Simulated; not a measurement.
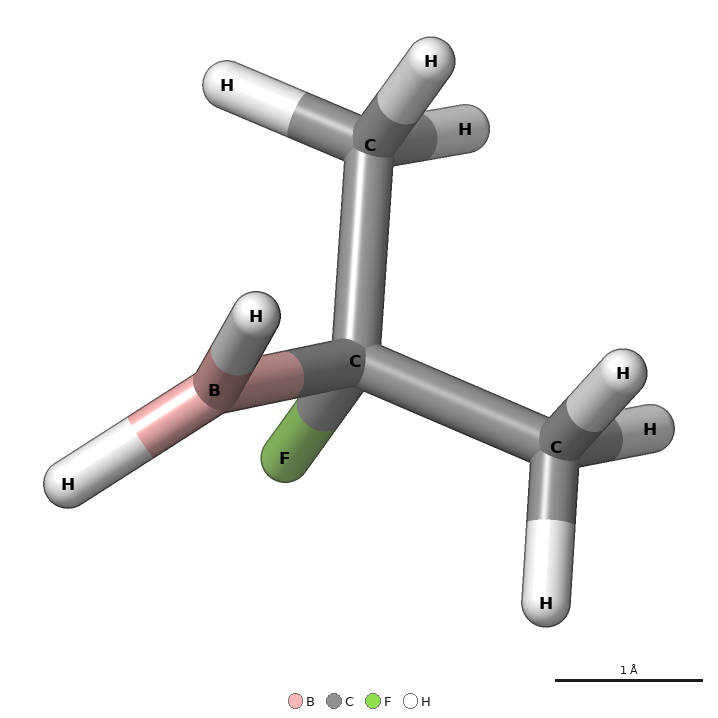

The structure as it stands in the input.

The calculation was set up as follows.

```yaml
crystal:
  periodic: [false, false, false]
  atoms:
    - {symbol: B, position_ang: [-1.065823, 1.121868, -0.368672]}
    - {symbol: C, position_ang: [0.170195, 0.167396, -0.310358]}
    - {symbol: C, position_ang: [0.913629, 0.339079, 1.008225]}
    - {symbol: C, position_ang: [-0.257584, -1.279510, -0.518912]}
    - {symbol: F, position_ang: [1.090251, 0.468181, -1.334645]}
    - {symbol: H, position_ang: [-1.931318, 0.976033, 0.444255]}
    - {symbol: H, position_ang: [-1.152744, 1.976912, -1.196286]}
    - {symbol: H, position_ang: [1.253366, 1.368644, 1.141482]}
    - {symbol: H, position_ang: [1.792513, -0.311344, 1.012507]}
    - {symbol: H, position_ang: [0.275025, 0.071966, 1.851881]}
    - {symbol: H, position_ang: [-0.757330, -1.410907, -1.481266]}
    - {symbol: H, position_ang: [-0.937071, -1.601355, 0.272061]}
    - {symbol: H, position_ang: [0.627188, -1.921760, -0.505574]}
basis:
  gaussian: {orbitals: def2-SVP}
hamiltonian: {xc: {name: r2SCAN}}
md: {timestep: 1 fs, n_steps: 50, ensemble: nvt_langevin, temperature: 700, initial_velocities: maxwell_boltzmann, friction: 0.01, seed: 179}
```

Command:

```sh
dft run in.yaml --threads 4 --pin off --events-out ev --progress --plain --max-ram 10444MiB
```

Output (its end):

```
mean field -6624.67450892 eV, -243.4522978370 hartree, gradient 2.4e-5 eV, S^2 0.000000; 1 other end points of the search recorded, 0 dependent functions left out
the calculation of the forces begins
reference -6624.67451889 eV, -243.4522982035 hartree; 20, 20 occupied and 90, 90 virtual orbitals, 1240 factors
md step    50: t =    50.00 fs  T =   470.8 K  F+E_penalty+E_count = -6624.67450892 eV  E_kin = 0.791136 eV  (28 SCF iters)
Total energy: -6624.67451889 eV, -243.4522982035 hartree
Atom 0 at    -0.845608     1.381312    -0.060480 Å, force     0.751602     0.786236    -0.614315 eV/Å
Atom 1 at     0.128657     0.190930    -0.174720 Å, force    -1.282962    -1.154631    -2.136134 eV/Å
Atom 2 at     1.027968     0.514511     0.968872 Å, force     0.120563    -1.782630     1.583443 eV/Å
Atom 3 at    -0.436206    -1.236002    -0.103272 Å, force    -0.949517     0.891317    -1.441891 eV/Å
Atom 4 at     0.768382     0.250878    -1.452965 Å, force     0.669260     0.228231     0.618256 eV/Å
Atom 5 at    -1.664804     1.404115     0.770397 Å, force    -0.907282     0.000022     0.584344 eV/Å
Atom 6 at    -0.524590     2.376573    -0.682731 Å, force    -0.330691    -0.144149     0.071815 eV/Å
Atom 7 at     1.453276     1.492360     0.812605 Å, force     0.674310     0.624755     0.290337 eV/Å
Atom 8 at     1.804598    -0.315802     1.081247 Å, force    -0.427016     1.100679    -0.155064 eV/Å
Atom 9 at     0.398569     0.463066     1.930805 Å, force     0.909548     0.303096    -1.086203 eV/Å
Atom 10 at    -0.898547    -1.569362    -1.137283 Å, force     0.694572     0.757590     2.017152 eV/Å
Atom 11 at    -1.199561    -1.139468     0.686507 Å, force    -0.032443    -0.955513    -0.015067 eV/Å
Atom 12 at     0.395239    -1.893031     0.131414 Å, force     0.110056    -0.655004     0.283328 eV/Å
Dipole moment:    -0.080090    -0.103000     0.383497 e Å
```

Self-consistency was reached.

The run behind this (13 atoms in its input) needed 96 s of wall time on 4 threads of Arm Neoverse V1. The host was shared with other jobs. The program was a development build.
